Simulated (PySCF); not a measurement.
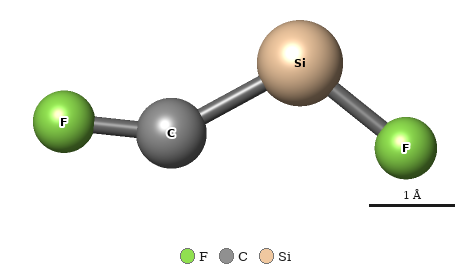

**Figure 1.** The structure (ball-and-stick view, seen on its broad side). Bond lengths as drawn: C–F 1.27 Å, C–Si 1.73 Å and F–Si 1.60 Å.

**Run report: CF$_{2}$Si, single-point calculation**

The run: single-point calculation of CF$_{2}$Si, SMILES FC#[Si]F. Method and program: RKS B3LYP-D4/def2-TZVPP, density fitting (PySCF 2.14.0).

The geometry is a minimum found at another level. The geometry comes from this level: PBE0-D4/def2-TZVP.

What the program printed:
```
Total energy -14348.890856 eV, <S^2> 0.0000
```

This output came from the following input.

Input:
```python
import json, numpy as np
from pyscf import gto, scf, dft, mp, cc
EV, BOHR = 27.211386245988, 0.529177210903
mol = gto.M(atom="""
F 1.023202 -0.819916 1.544100
C 0.297213 -0.459439 0.563587
Si -0.062007 0.817716 -0.544328
F -1.227015 0.430437 -1.574883
""", basis="def2-tzvpp", charge=0, spin=0, max_memory=4335, verbose=0)
def mean_field(mol, dm=None):
    mf = dft.RKS(mol, xc="b3lypg").density_fit()
    mf.conv_tol = 1e-9; mf.grids.level = 4
    mf.kernel(dm0=dm)
    if not mf.converged: mf = mf.newton().run(mf.mo_coeff, mf.mo_occ)
    assert mf.converged
    return mf
def d4(mol):
    from pyscf.dispersion.dftd4 import DFTD4Dispersion
    real = gto.M(atom=[(mol.atom_pure_symbol(i), mol.atom_coord(i)) for i in range(4)], unit='B', charge=mol.charge, spin=None, basis='def2-svp', verbose=0)
    r = DFTD4Dispersion(real, xc="b3lyp", atm=True).get_dispersion(grad=True); return r["energy"], r["gradient"]
def energy_and_gradient(mol, dm=None):
    mf = mean_field(mol, dm); e, g = d4(mol)
    return mf, (mf.e_tot + e) * EV, (mf.nuc_grad_method().kernel()[:4] + g) * EV / BOHR
out = {}
mf = mean_field(mol); e = d4(mol)[0]
out.update(energy=(mf.e_tot + e) * EV, converged=True, dispersion=e * EV)
out['s2'] = mf.spin_square()[0]; out['nelec'] = mol.nelec
print(f"Total energy {out['energy']:.6f} eV, <S^2> {out['s2']:.4f}")
json.dump(out, open("out.json", "w"), default=float)
```

Launched with:
```bash
OMP_NUM_THREADS=2 python run.py
```

Key numbers:

| quantity | value |
| --- | --- |
| outcome | converged |
| total energy | −14348.8909 eV |
| dispersion energy | −0.1131 eV |
| hardware | 2 threads of Arm Neoverse V1, 23 GiB of memory available, shared host |
| wall time | 7.9 s (CPU time 15 s) |
| peak memory | 0.54 GiB |
